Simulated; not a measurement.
# armchair GaN nanoribbon (N = 3, H edges): bands under strain

What gap, if any, does the armchair GaN nanoribbon (N = 3, H edges) have, and how does it change under strain?

Calculated with an electronic-structure code; DFT PBE, plane waves, PAW; relaxation of a wire's period, in the first sound run; inputs show where later runs differ.

**1. The starting structure**

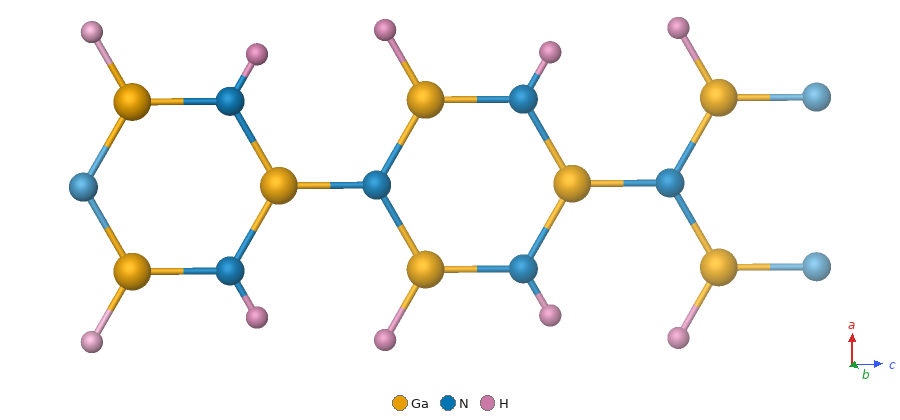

Start, viewed from the side, with the c axis across the page; gallium orange, nitrogen blue, hydrogen pink. 1×1×2 cells are drawn. Some periodic images of atoms are drawn too.

The cell holds 10 atoms: 3 Ga, 3 N and 4 H. Its edges and angles: a = 12.854 Å, b = 7.000 Å, c = 5.550 Å, α = 90.0°, β = 90.0°, γ = 90.0°. Vacuum lies along a and b. The structure's axis is c.

**2. Relaxing the period**

Band widths follow the bond lengths, so the wire is relaxed first. The atoms and the third cell vector are free; the box across stays fixed as vacuum. A Fermi-Dirac smearing is set since the result may be a metal. The pressure printed is a third of the stress's trace over the whole box, vacuum included; only the stress along the axis is relaxed.

Contents of input.yaml:

```yaml
crystal:
  lattice:
    - [12.854, 0.0, 0.0]
    - [0.0, 7.0, 0.0]
    - [0.0, 0.0, 5.55]
  atoms:
    - { symbol: Ga, position: [0.375371003, 0.5, 0.0] }
    - { symbol: Ga, position: [0.624654805, 0.5, 0.0] }
    - { symbol: "N", position: [0.375371003, 0.5, 0.333333333] }
    - { symbol: "N", position: [0.624654805, 0.5, 0.333333333] }
    - { symbol: H, position: [0.306649522, 0.5, 0.425225225] }
    - { symbol: H, position: [0.693376285, 0.5, 0.425225225] }
    - { symbol: Ga, position: [0.500012904, 0.5, 0.5] }
    - { symbol: "N", position: [0.500012904, 0.5, 0.833333333] }
    - { symbol: H, position: [0.272288782, 0.5, 0.862162162] }
    - { symbol: H, position: [0.727737026, 0.5, 0.862162162] }
kpoints:
  mp_grid: { grid: [1, 1, 15] }
scf:
  occupations: { method: fermi_dirac, width: 0.05 }
hamiltonian:
  xc: pbe
relax:
  cell: { fix: [a, b, alpha, beta, gamma] }
  max_steps: 45
  f_tol: 0.03
```

Run with:

```console
dft run input.yaml --threads 4 --pin off --max-ram 16384MiB --backend cpu --events-out ev --progress --plain --runs-dir out
```

Numbers of over 12 decimals in the logs are rounded to 6 here.

The program printed:

```text
Engine: dft, aarch64-unknown-linux-gnu
Pseudopotentials: kind: paw
Pseudopotential: Ga, paw, valence charge 13, recommended cutoff 420 eV (normal), Ga.paw
Pseudopotential: N, paw, valence charge 5, recommended cutoff 420 eV (normal), N.paw
Pseudopotential: H, paw, valence charge 1, recommended cutoff 420 eV (normal), H.paw
Functional definition: PBE
  parameter kappa = 0.804
  parameter beta = 0.066725
  exchange = pbe_x(kappa = kappa, mu = beta*pi^2/3)
  correlation = pbe_c(beta = beta)
Crystal: 10 atoms, lattice volume = 499.378 Å³
Basis set: ecut = 420 eV, 9743 PW (Γ), exchange–correlation on 180×96×80 points (8 copies of the dense FFT grid, shifted against one another)
Bands: 39, of which v1, the nominal top of the filled ones, is band 29 counted from 1 (28 counted from 0)
Symmetry: 4 space group operations
Space group: Pmm2 (ITA 25), of the structure as read, at distance tolerance 7.9e-5 Å
k-points: 8 of 15 (time reversal used)
Non-local potential: Ga, projectors of the file, l = 0: 2, l = 1: 2, l = 2: 3, l = 3: 1
Non-local potential: N, projectors of the file, l = 0: 2, l = 1: 2, l = 2: 1
Non-local potential: H, projectors of the file, l = 0: 2, l = 1: 1
PAW form: soft (Blöchl's): semilocal exchange-correlation on the pseudo side does not see the compensation charge
PAW one-centre angular grid: Ga, 590 points (default); XC on 64 Gauss nodes
PAW one-centre angular grid: N, 110 points (default); XC on 64 Gauss nodes
PAW one-centre angular grid: H, 110 points (default); XC on 64 Gauss nodes
Initial density: superposition of atomic densities (neutral atoms: chi_scale 0, normalization atom), corrected by the library's trained network
Initial wavefunctions: pseudopotential atomic-orbital guess
Functional: x = pbe(κ = 0.804, μ = 0.219515), c = pbe(β = 0.066725)
SCF iter   1: F=—  HF=-12564.855835 eV  |F-HF|=—  |Δ(HF+E_count)|=         —  Δρ=1.85e-3  dr2=1.35e-2  ethr=1.77e-3  ⟨swp⟩=8.2  Hψ=1604  notcnv=0  defer=4
preconditioner: auto → Resta (q_TF=auto, 1.906 Å⁻¹)  ε∞=1.7  [insulator: Δε(μ)=3.562 eV  Ē_g=14.808 eV  σ=0.050 eV  W_gap=1.00  n_scr=60 (ndim 8)  ℏωp=12.7 eV  f_vac=0.691  D(μ)=0.00/eV (n_scr^D=0)  ε∞_Penn≈1.7  vacuum switching on, ρ_ref=1.6e-2 e/Å³]
SCF iter   2: F=—  HF=-12564.863727 eV  |F-HF|=—  |Δ(HF+E_count)|=   7.89e-3  Δρ=9.41e-4  dr2=4.41e-3  ethr=2.32e-5  ⟨swp⟩=2.1  Hψ=579  notcnv=0  defer=20
SCF iter   3: F=—  HF=-12564.865734 eV  |F-HF|=—  |Δ(HF+E_count)|=   2.01e-3  Δρ=5.14e-4  dr2=1.11e-3  ethr=7.60e-6  ⟨swp⟩=2.0  Hψ=523  notcnv=0  defer=20
SCF iter   4: F=—  HF=-12564.866502 eV  |F-HF|=—  |Δ(HF+E_count)|=   7.68e-4  Δρ=2.00e-4  dr2=1.98e-4  ethr=1.92e-6  ⟨swp⟩=2.0  Hψ=456  notcnv=0  defer=20
SCF iter   5: F=—  HF=-12564.866611 eV  |F-HF|=—  |Δ(HF+E_count)|=   1.09e-4  Δρ=4.58e-5  dr2=1.17e-5  ethr=3.42e-7  ⟨swp⟩=2.0  Hψ=484  notcnv=0  defer=20
SCF iter   6: F=—  HF=-12564.866541 eV  |F-HF|=—  |Δ(HF+E_count)|=   7.05e-5  Δρ=1.78e-5  dr2=1.38e-6  ethr=2.02e-8  ⟨swp⟩=2.9  Hψ=565  notcnv=0  defer=20
SCF iter   7: F=—  HF=-12564.866541 eV  |F-HF|=—  |Δ(HF+E_count)|=   8.67e-7  Δρ=6.63e-6  dr2=1.86e-7  ethr=2.39e-9  ⟨swp⟩=2.0  Hψ=522  notcnv=0  defer=20
SCF iter   8: F=-12564.866542 eV  HF=-12564.866542 eV  |F-HF|=3.88e-8  |Δ(HF+E_count)|=   1.32e-7  Δρ=1.98e-6  dr2=1.89e-8  ethr=1.72e-10  ⟨swp⟩=4.8  Hψ=1054  notcnv=0
SCF 1 converged in 8 iterations: F = -12564.866542 eV  dr2 = 1.89e-8
  greatest PAW one-centre occupation: 0.996 electrons in one spin orbital (limit 2), on the Ga atom at site 6 (counted from 0), in its partial waves of l = 2
relax step   1: F+E_penalty+E_count = -12564.86654166 eV  Δ(F+E_penalty+E_count) = +0.000e0 eV  max|allowed force component| = 6.385e-1 eV/Å  Δτ_max = 0.0000 Å  P = -0.002 GPa  Ω = 499.378 Å³  fix = [a, b, alpha, beta, gamma]  reactions: a -0.075, b +0.126 GPa  (8 SCF iters, dr2 threshold 1.00e-7 eV, accepted)
Crystal: 10 atoms, lattice volume = 500.686 Å³
Basis set: ecut = 420 eV, 9775 PW (Γ), exchange–correlation on 180×96×80 points (8 copies of the dense FFT grid, shifted against one another)
Initial density: handed on by an earlier stage of this run
Initial wavefunctions: those handed on with the density
iter 1 solved again at ethr=1.25e-4 eV; its pass at ethr=3.10e-3 eV (dr2=7.25e-2 eV) is discarded
SCF iter   1: F=—  HF=-12564.982160 eV  |F-HF|=—  |Δ(HF+E_count)|=         —  Δρ=4.16e-3  dr2=7.81e-2  ethr=1.25e-4  ⟨swp⟩=2.1  Hψ=1550  notcnv=0
preconditioner: auto → Resta (q_TF=auto, 1.905 Å⁻¹)  ε∞=1.7  [insulator: Δε(μ)=3.646 eV  Ē_g=14.808 eV  σ=0.050 eV  W_gap=1.00  n_scr=60 (ndim 8)  ℏωp=12.6 eV  f_vac=0.692  D(μ)=0.00/eV (n_scr^D=0)  ε∞_Penn≈1.7  vacuum switching on, ρ_ref=1.6e-2 e/Å³]
SCF iter   2: F=—  HF=-12564.961628 eV  |F-HF|=—  |Δ(HF+E_count)|=   2.05e-2  Δρ=1.94e-3  dr2=9.91e-3  ethr=1.25e-4  ⟨swp⟩=2.8  Hψ=498  notcnv=0
SCF iter   3: F=—  HF=-12564.960714 eV  |F-HF|=—  |Δ(HF+E_count)|=   9.13e-4  Δρ=9.48e-4  dr2=3.34e-3  ethr=1.71e-5  ⟨swp⟩=2.0  Hψ=544  notcnv=0
SCF iter   4: F=—  HF=-12564.960246 eV  |F-HF|=—  |Δ(HF+E_count)|=   4.68e-4  Δρ=3.34e-4  dr2=2.80e-4  ethr=5.75e-6  ⟨swp⟩=2.0  Hψ=434  notcnv=0
SCF iter   5: F=—  HF=-12564.960241 eV  |F-HF|=—  |Δ(HF+E_count)|=   4.86e-6  Δρ=1.34e-4  dr2=8.46e-5  ethr=4.83e-7  ⟨swp⟩=2.0  Hψ=540  notcnv=0
SCF iter   6: F=—  HF=-12564.960232 eV  |F-HF|=—  |Δ(HF+E_count)|=   9.12e-6  Δρ=2.51e-5  dr2=2.25e-6  ethr=1.46e-7  ⟨swp⟩=2.0  Hψ=433  notcnv=0
SCF iter   7: F=-12564.960233 eV  HF=-12564.960234 eV  |F-HF|=1.14e-7  |Δ(HF+E_count)|=   1.39e-6  Δρ=8.38e-6  dr2=2.55e-7  ethr=1.72e-9  ⟨swp⟩=5.0  Hψ=1101  notcnv=0
SCF 2 converged in 7 iterations: F = -12564.960233 eV  dr2 = 2.55e-7
relax step   2: F+E_penalty+E_count = -12564.96023347 eV  Δ(F+E_penalty+E_count) = -9.369e-2 eV  max|allowed force component| = 2.465e-1 eV/Å  Δτ_max = 0.0474 Å  P = -0.016 GPa  Ω = 500.686 Å³  energy of the carried Pulay correction = -6.694e-4 eV  fix = [a, b, alpha, beta, gamma]  reactions: a -0.058, b +0.125 GPa  (7 SCF iters, dr2 threshold 1.00e-6 eV, accepted)
Crystal: 10 atoms, lattice volume = 502.442 Å³
Basis set: ecut = 420 eV, 9835 PW (Γ), exchange–correlation on 180×96×80 points (8 copies of the dense FFT grid, shifted against one another)
iter 1 solved again at ethr=2.48e-5 eV; its pass at ethr=3.10e-3 eV (dr2=1.44e-2 eV) is discarded
SCF iter   1: F=—  HF=-12564.971390 eV  |F-HF|=—  |Δ(HF+E_count)|=         —  Δρ=1.76e-3  dr2=1.20e-2  ethr=2.48e-5  ⟨swp⟩=2.2  Hψ=1526  notcnv=0
preconditioner: auto → Resta (q_TF=auto, 1.904 Å⁻¹)  ε∞=1.7  [insulator: Δε(μ)=3.631 eV  Ē_g=14.794 eV  σ=0.050 eV  W_gap=1.00  n_scr=60 (ndim 8)  ℏωp=12.6 eV  f_vac=0.691  D(μ)=0.00/eV (n_scr^D=0)  ε∞_Penn≈1.7  vacuum switching on, ρ_ref=1.6e-2 e/Å³]
SCF iter   2: F=—  HF=-12564.968398 eV  |F-HF|=—  |Δ(HF+E_count)|=   2.99e-3  Δρ=7.41e-4  dr2=1.31e-3  ethr=2.07e-5  ⟨swp⟩=2.0  Hψ=400  notcnv=0
SCF iter   3: F=—  HF=-12564.968399 eV  |F-HF|=—  |Δ(HF+E_count)|=   1.05e-6  Δρ=3.86e-4  dr2=6.75e-4  ethr=2.27e-6  ⟨swp⟩=2.0  Hψ=544  notcnv=0
SCF iter   4: F=—  HF=-12564.968279 eV  |F-HF|=—  |Δ(HF+E_count)|=   1.20e-4  Δρ=1.35e-4  dr2=4.94e-5  ethr=1.16e-6  ⟨swp⟩=2.0  Hψ=400  notcnv=0
SCF iter   5: F=—  HF=-12564.968288 eV  |F-HF|=—  |Δ(HF+E_count)|=   8.73e-6  Δρ=4.28e-5  dr2=8.91e-6  ethr=8.52e-8  ⟨swp⟩=2.0  Hψ=492  notcnv=0
SCF iter   6: F=-12564.968288 eV  HF=-12564.968287 eV  |F-HF|=9.16e-8  |Δ(HF+E_count)|=   4.89e-7  Δρ=1.09e-5  dr2=4.31e-7  ethr=1.72e-9  ⟨swp⟩=3.1  Hψ=1191  notcnv=0
SCF 3 converged in 6 iterations: F = -12564.968288 eV  dr2 = 4.31e-7
relax step   3: F+E_penalty+E_count = -12564.96828757 eV  Δ(F+E_penalty+E_count) = -8.054e-3 eV  max|allowed force component| = 1.047e-1 eV/Å  Δτ_max = 0.0226 Å  P = +0.034 GPa  Ω = 502.442 Å³  energy of the carried Pulay correction = -1.566e-3 eV  fix = [a, b, alpha, beta, gamma]  reactions: a +0.033, b +0.123 GPa  (6 SCF iters, dr2 threshold 1.00e-6 eV, accepted)
[...]
relax step   4: F+E_penalty+E_count = -12564.96869921 eV  Δ(F+E_penalty+E_count) = -4.116e-4 eV  max|allowed force component| = 4.789e-2 eV/Å  Δτ_max = 0.0061 Å  P = +0.047 GPa  Ω = 503.017 Å³  energy of the carried Pulay correction = -1.859e-3 eV  fix = [a, b, alpha, beta, gamma]  reactions: a +0.020, b +0.122 GPa  (5 SCF iters, dr2 threshold 6.85e-7 eV, accepted)
[...]
relax step   5: F+E_penalty+E_count = -12564.96858873 eV  Δ(F+E_penalty+E_count) = +1.105e-4 eV  max|allowed force component| = 1.602e-2 eV/Å  Δτ_max = 0.0046 Å  P = +0.045 GPa  Ω = 503.410 Å³  energy of the carried Pulay correction = -2.058e-3 eV  fix = [a, b, alpha, beta, gamma]  reactions: a +0.014, b +0.122 GPa  (5 SCF iters, dr2 threshold 1.43e-7 eV, accepted)
Initial wavefunctions: pseudopotential atomic-orbital guess (no wavefunctions were taken with the density)
iter 1 solved again at ethr=2.62e-7 eV; its pass at ethr=3.10e-3 eV (dr2=1.52e-4 eV) is discarded
SCF iter   1: F=—  HF=-12564.964982 eV  |F-HF|=—  |Δ(HF+E_count)|=         —  Δρ=1.10e-4  dr2=1.87e-6  ethr=2.62e-7  ⟨swp⟩=3.1  Hψ=2492  notcnv=0
preconditioner: auto → Resta (q_TF=auto, 1.903 Å⁻¹)  ε∞=1.7  [insulator: Δε(μ)=3.640 eV  Ē_g=14.781 eV  σ=0.050 eV  W_gap=1.00  n_scr=60 (ndim 8)  ℏωp=12.6 eV  f_vac=0.691  D(μ)=0.00/eV (n_scr^D=0)  ε∞_Penn≈1.7  vacuum switching on, ρ_ref=1.6e-2 e/Å³]
SCF iter   2: F=—  HF=-12564.968818 eV  |F-HF|=—  |Δ(HF+E_count)|=   3.84e-3  Δρ=5.52e-5  dr2=5.64e-7  ethr=3.22e-9  ⟨swp⟩=2.0  Hψ=613  notcnv=0
SCF iter   3: F=—  HF=-12564.970294 eV  |F-HF|=—  |Δ(HF+E_count)|=   1.48e-3  Δρ=2.18e-5  dr2=1.39e-7  ethr=9.72e-10  ⟨swp⟩=2.4  Hψ=545  notcnv=0
SCF iter   4: F=—  HF=-12564.970705 eV  |F-HF|=—  |Δ(HF+E_count)|=   4.11e-4  Δρ=2.21e-6  dr2=2.13e-8  ethr=2.40e-10  ⟨swp⟩=3.0  Hψ=601  notcnv=0
SCF iter   5: F=—  HF=-12564.970710 eV  |F-HF|=—  |Δ(HF+E_count)|=   4.93e-6  Δρ=1.76e-6  dr2=1.90e-8  ethr=3.67e-11  ⟨swp⟩=2.4  Hψ=531  notcnv=0
SCF iter   6: F=—  HF=-12564.970710 eV  |F-HF|=—  |Δ(HF+E_count)|=   6.91e-7  Δρ=2.55e-7  dr2=3.73e-10  ethr=3.28e-11  ⟨swp⟩=2.0  Hψ=434  notcnv=0
SCF iter   7: F=-12564.970711 eV  HF=-12564.970711 eV  |F-HF|=9.09e-12  |Δ(HF+E_count)|=   1.24e-8  Δρ=6.04e-8  dr2=2.53e-11  ethr=1.00e-12  ⟨swp⟩=5.0  Hψ=1094  notcnv=0
SCF 6 converged in 7 iterations: F = -12564.970711 eV  dr2 = 2.53e-11
relax step   6: F+E_penalty+E_count = -12564.97071050 eV  Δ(F+E_penalty+E_count) = -2.122e-3 eV  max|allowed force component| = 1.546e-2 eV/Å  Δτ_max = 0.0000 Å  P = +0.050 GPa  Ω = 503.410 Å³  fix = [a, b, alpha, beta, gamma]  reactions: a +0.012, b +0.132 GPa  stress off target by 5.15e-3 GPa on what of the cell is left free  SCF on the basis re-selected at this cell (its energy is not comparable with the rows above)  (7 SCF iters)
basis re-selected at this cell: Δ(F+E_penalty+E_count) = -2.122e-3 eV, ΔP = +0.005 GPa vs the last step (what re-selecting the basis moved, of the pressure what is left beyond the Pulay correction that the steps carried, after the strain that the cell walked since its last selection, with what the two solves' SCF thresholds leave and, on support functions, any second-order correction that the steps lacked; it is no m [...]
SCF converged after 7 iterations
Free energy (F): -12564.970711 eV
Harris-Foulkes:  -12564.970711 eV  (|F-HF|=9.09e-12)
Internal energy: -12564.970711 eV  (E = F + TS)
E sigma→0 (E₀):  -12564.970711 eV
Fermi energy:    -1.508373 eV
--- Per-component energies (eV) ---
  E_band       = -733.668411
  E_kinetic    = 789.092995
  E_local      = -17993.051564  (includes V_loc(G=0)·N_el)
  E_nonlocal   = 1421.771679
  E_hartree    = 8395.168219
  E_xc         = -418.352835
  E_vxc        = -442.421034  (∫ρ·V_xc dr)
  E_paw        = -6354.391569  (= ΣΔE_a)
  E_vpaw       = -1299.392224  (= ΣTr[D̂ρ^β])
  E_aug_tail   = -0.005175  (compensation charges beyond the density's cutoff)
  E_ewald      = 1594.797540
  E_smearing   = -0.000000  (= −TS)
  E_closure    = 0.000000  (closes the sum)
  Σ components = -12564.970711   (vs F -12564.970711, Δ=0.00e0)
--- Forces (eV/Å), atoms counted from 1 ---
  atom   1  Ga     0.00023399    -0.00000000     0.00421841
  atom   2  Ga    -0.00023399     0.00000000     0.00421841
  atom   3  N      0.01176545    -0.00000000    -0.01545496
  atom   4  N     -0.01176545     0.00000000    -0.01545496
  atom   5  H     -0.01230376     0.00000000     0.01092400
  atom   6  H      0.01230376    -0.00000000     0.01092400
  atom   7  Ga     0.00000000    -0.00000000    -0.00052201
  atom   8  N     -0.00000000     0.00000000    -0.00072429
  atom   9  H     -0.00060783     0.00000000     0.00093588
  atom  10  H      0.00060783    -0.00000000     0.00093588
  max |Σ_I F_I| component: 3.58e-7 eV/Å
--- Stress (GPa, compression-positive) ---
        0.011623      -0.000000      -0.000000
       -0.000000       0.131934       0.000000
       -0.000000       0.000000       0.005146
  P = ⅓ Tr σ = 0.0496 GPa (0.496 kbar)
--- Relaxed structure (5 steps of the walk, 5 accepted, 1 SCFs on fresh bases) ---
  F+E_penalty+E_count = -12564.97071050 eV   max|allowed force component| = 1.546e-2 eV/Å   (the final SCF, on the basis selected at the relaxed cell)
  cell:  # Å, volume = 503.4099 Å³
    - [12.854, 0.0, 0.0]
    - [0.0, 7.0, 0.0]
    - [0.0, 0.0, 5.594811]
  atoms:
    - { symbol: Ga, position: [0.373815, 0.500000, 0.00116778] }
    - { symbol: Ga, position: [0.626211, 0.500000, 0.00116778] }
    - { symbol: N, position: [0.380439, 0.500000, 0.328565] }
    - { symbol: N, position: [0.619586, 0.500000, 0.328565] }
    - { symbol: H, position: [0.311496, 0.500000, 0.418013] }
    - { symbol: H, position: [0.688530, 0.500000, 0.418013] }
    - { symbol: Ga, position: [0.5000129039, 0.500000, 0.509827] }
    - { symbol: N, position: [0.5000129039, 0.500000, 0.840743] }
    - { symbol: H, position: [0.268378, 0.500000, 0.864356] }
    - { symbol: H, position: [0.731648, 0.500000, 0.864356] }
```

Run time: 35 s. Hardware: 4 threads of Arm Neoverse N1, shared host; peak memory 0.82 GiB.

Step by step:

```tsv
step	energy less that of the first step (eV)	largest force component (eV/Å)	pressure (GPa)	volume (Å³)
1	0.0000	0.6385	0.00	499.38
2	-0.0937	0.2465	-0.02	500.69
3	-0.1017	0.1047	0.03	502.44
4	-0.1022	0.0479	0.05	503.02
5	-0.1020	0.0160	0.04	503.41
6*	-0.1042	0.0155	0.05	503.41
```

Relaxation steps marked * repeat the geometry before them on a plane-wave basis chosen anew for their cell, so energy and pressure can jump there.

Forces are held to the 4 operations that the run works with; a distortion that breaks them can't arise in this run.

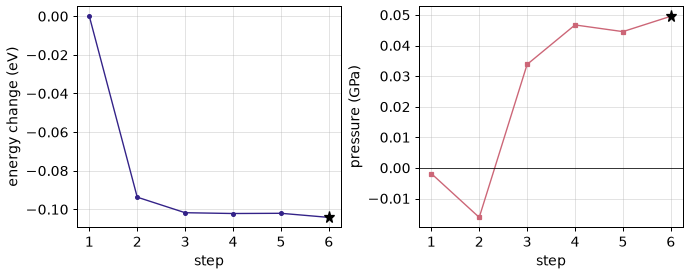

Energy and pressure along the relaxation. Stars mark steps on a basis chosen anew.

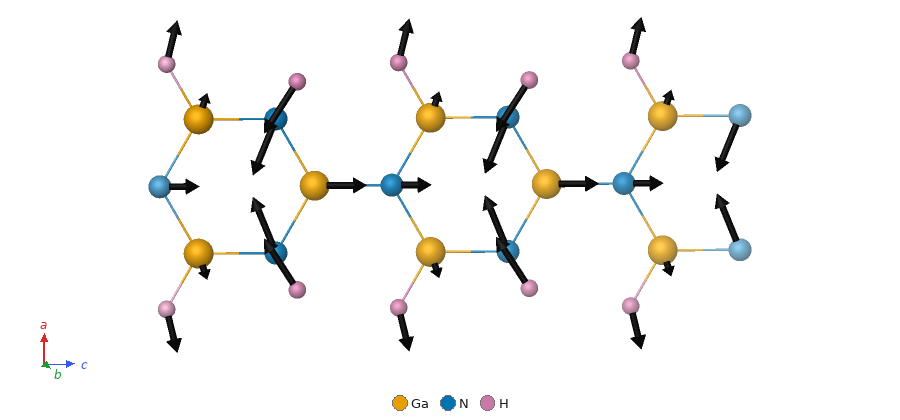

Displacements in the relaxation, exaggerated, measured against the changing cell; the longest in the cell stands for 0.07 Å. 1×1×2 cells are drawn. Some periodic images of atoms are drawn too.

```tsv
cell as run	before	after	change
c (Å)	5.550	5.595	+0.8 %
```

The atoms that moved most (Å, along periodic axes as changes of fractional coordinates times the final cell, across vacuum about the mean position):

```tsv
atom	dx	dy	dz	length
H5	0.062	0.000	-0.040	0.074
H6	-0.062	0.000	-0.040	0.074
N4	-0.065	0.000	-0.027	0.070
N3	0.065	0.000	-0.027	0.070
Ga7	0.000	0.000	0.055	0.055
H9	-0.050	0.000	0.012	0.052
H10	0.050	0.000	0.012	0.052
N8	0.000	0.000	0.041	0.041
```

This step gave:

| Item | Value |
| --- | --- |
| cell length along the wire | 5.595 Å |

The cell's length comes to 5.595 Å with spin left out.

(Continued in part 2 of 3.)

[Logs are printed without paths, hosts, clocks, repeated set-up lines and the standing remarks that a program may print on its own settings, such as how far it seeks lower states.]

[Hosts, paths, dates, database ids (printed as entryN), source tags and the programs' standing remarks are cut or masked in the printed files.]
